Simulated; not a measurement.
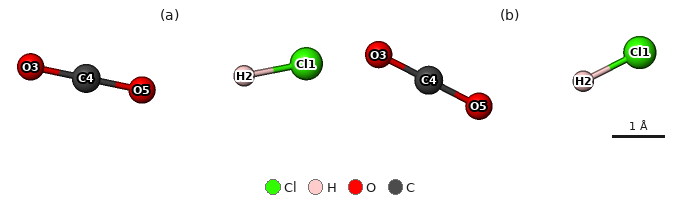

The structure of CHClO2 before (left) and after (right) a relaxation, at one scale.

The picture is a ball-and-stick view, seen at a tilt.

The calculation used RKS PBE0-D4/def2-TZVP. Settings: force threshold 0.005 eV/Å; at most 200 steps.

Summarise the run.

The atom that moves furthest after the best rigid fit is O5 (0.32 Å). By element the largest moves are O 0.32 Å, Cl 0.26 Å, H 0.11 Å, C 0.06 Å. Among the contacts that change: O3–C4 1.171 → 1.154 Å, Cl1–H2 1.299 → 1.282 Å, C4–O5 1.176 → 1.159 Å. The energy falls by 3.87 kJ/mol in 19 accepted moves (22 points after the start). Largest force component: 1.9 eV/Å at the start, 0.0012 eV/Å at the end. The line search rejected the trial steps at points 5, 7, 8 of the run, counted from 0. The run took 38 s on 2 threads of Arm Neoverse V1, with other jobs on the host.
